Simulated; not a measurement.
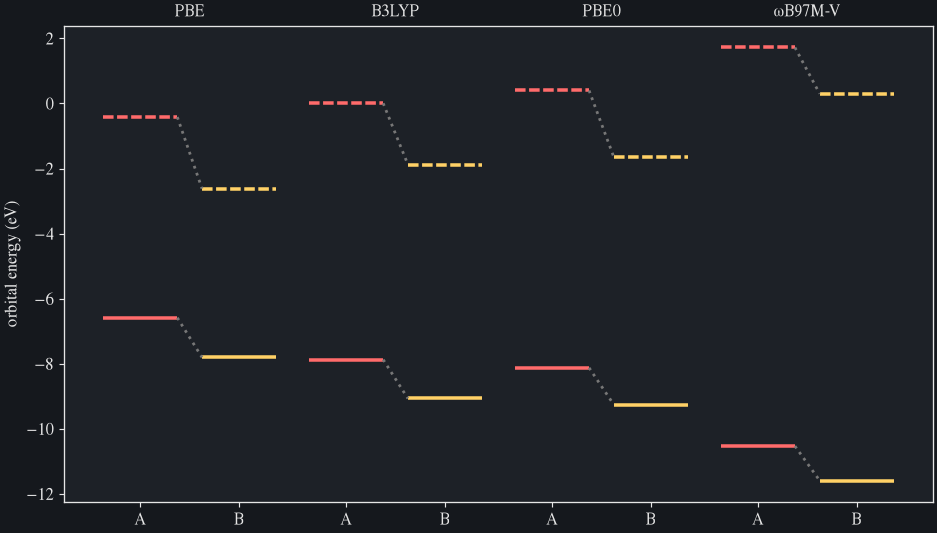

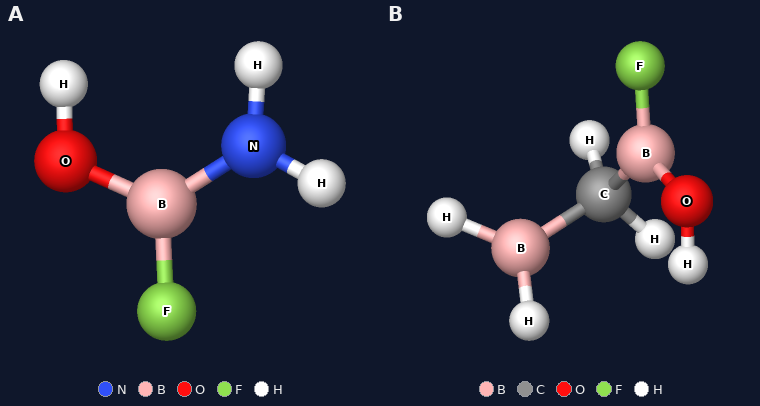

One change: A, BNH₃OF (SMILES NB(O)F), becomes B, CH₅B₂FO (SMILES BCB(O)F). NH₂ on B is replaced by CH₄B (bound through C). HOMO (solid) and LUMO (dashed) computed in def2-TZVPP at PBE0-D4/def2-TZVP geometries, both minima by their frequencies, gas phase. Empty levels above zero depend strongly on the basis.

> What does the change do to HOMO and LUMO?

PBE: the HOMO falls by 1.22 eV, the LUMO falls by 2.20 eV, and the separation goes from 6.17 to 5.19 eV. B3LYP: the HOMO falls by 1.20 eV, the LUMO falls by 1.88 eV, and the separation goes from 7.88 to 7.19 eV. PBE0: the HOMO falls by 1.13 eV, the LUMO falls by 2.04 eV, and the separation goes from 8.52 to 7.61 eV. ωB97M-V: the HOMO falls by 1.06 eV, the LUMO falls by 1.42 eV, and the separation goes from 12.25 to 11.89 eV.

> Do the functionals agree on the effect?

They agree on the direction for both levels; the HOMO shift lies between −1.22 and −1.06 eV and the LUMO shift between −2.20 and −1.42 eV, while the separations themselves differ by up to 6.7 eV between functionals.

Note: one conformer of each flexible molecule.
